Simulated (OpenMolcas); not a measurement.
# A ladder of methods for CH6GeSi (SMILES [CH2]1[SiH2][GeH2]1)

CH6GeSi has 9 atoms, charge 0, and is taken as a singlet. SMILES: `[CH2]1[SiH2][GeH2]1`. The shape is that of a PBE0-D4/def2-TZVP optimisation.

Quantity: the vertical energy of the triplet above the singlet, in eV. The values are calculated.

```json
{"level": "HF/cc-pVDZ", "kind": "Hartree–Fock", "program": "OpenMolcas", "value (eV)": "4.10", "CPU time (all runs)": "30 s"}
{"level": "SVWN5/cc-pVDZ", "kind": "LDA", "program": "OpenMolcas", "value (eV)": "4.24", "CPU time (all runs)": "98 s"}
{"level": "PBE/cc-pVDZ", "kind": "GGA", "program": "OpenMolcas", "value (eV)": "4.12", "CPU time (all runs)": "2.4 min"}
{"level": "M06-L/cc-pVDZ", "kind": "meta-GGA", "program": "OpenMolcas", "value (eV)": "4.41", "CPU time (all runs)": "3.4 min"}
{"level": "r2SCAN/cc-pVDZ", "kind": "meta-GGA", "program": "OpenMolcas", "value (eV)": "4.12", "CPU time (all runs)": "3.4 min"}
{"level": "B3LYP/cc-pVDZ", "kind": "global hybrid", "program": "OpenMolcas", "value (eV)": "4.25", "CPU time (all runs)": "2.4 min"}
{"level": "M06-2X/cc-pVDZ", "kind": "hybrid meta-GGA", "program": "OpenMolcas", "value (eV)": "4.23", "CPU time (all runs)": "3.4 min"}
{"level": "PBE0/cc-pVDZ", "kind": "global hybrid", "program": "OpenMolcas", "value (eV)": "4.21", "CPU time (all runs)": "2.2 min"}
```

All-electron rows without a relativistic Hamiltonian named are non-relativistic. The values span 4.10 to 4.41 eV. CPU times are rough (shared hosts).

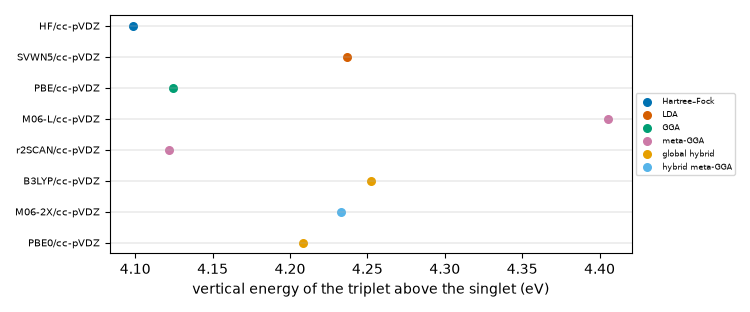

The values of the table, level by level.

Hardware used for the timed runs behind this: one thread of Intel Xeon Platinum 8259CL (Skylake/Cascade Lake). The machines were shared with other jobs.
